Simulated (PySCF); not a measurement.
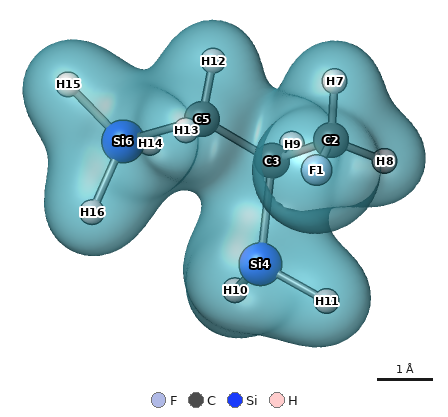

C3H10FSi2 (doublet). Isosurface of the electron density at 0.1 e/Å³ (cyan), seen at a tilt.

Geometry: GFN2-xTB.

Computed with PySCF 2.14.0, density-fitted response routines, UKS B3LYP, pcH-1 on C F H Si, non-relativistic, mean-field spin-orbit, GIAO.

The calculation's input:

```
{"job": {"kind": "epr", "basis": "pcH-1"}, "charge": 0, "multiplicity": 2}
F     -2.308631    -1.182462     0.475315
C     -1.666063    -0.900127    -0.710881
C     -0.462512    -0.003364    -0.463713
Si    -1.021092     1.533942     0.532767
C      0.664157    -0.794847     0.204443
Si     2.219163     0.228085     0.593525
H     -1.382265    -1.866963    -1.144512
H     -2.408525    -0.415276    -1.354493
H     -0.114354     0.326730    -1.450683
H     -0.173457     2.688152     0.242235
H     -2.439630     1.815363     0.334438
H      0.939686    -1.633363    -0.444215
H      0.278839    -1.236536     1.126820
H      2.547718     1.063799    -0.566054
H      3.331900    -0.689963     0.848731
H      1.987466     1.075774     1.764865
```

Run with:

```sh
OMP_NUM_THREADS=1 python probes_run.py task.json out
```

Question: What does this surface tell about the bonding?

Answer: At this value the surface is in one piece. It bridges the sampled C–F (1.38 Å), C–C (1.52 Å), C–Si (1.90 Å) and C–H (1.09 Å) contacts, where the density stays above the isovalue. On the grid the lowest density along these lines, outside the cores, is 1.6 e/Å³ (C–F, 1.38 Å), 1.7 e/Å³ (C–C, 1.52 Å), 0.78 e/Å³ (C–Si, 1.90 Å) and 1.9 e/Å³ (C–H, 1.09 Å).

Run time: the PySCF run behind this (16 atoms in its input) took 85 s of wall time on one thread of Arm Neoverse V1, with a peak memory of 0.97 GiB. The host was shared, so the time is rough.
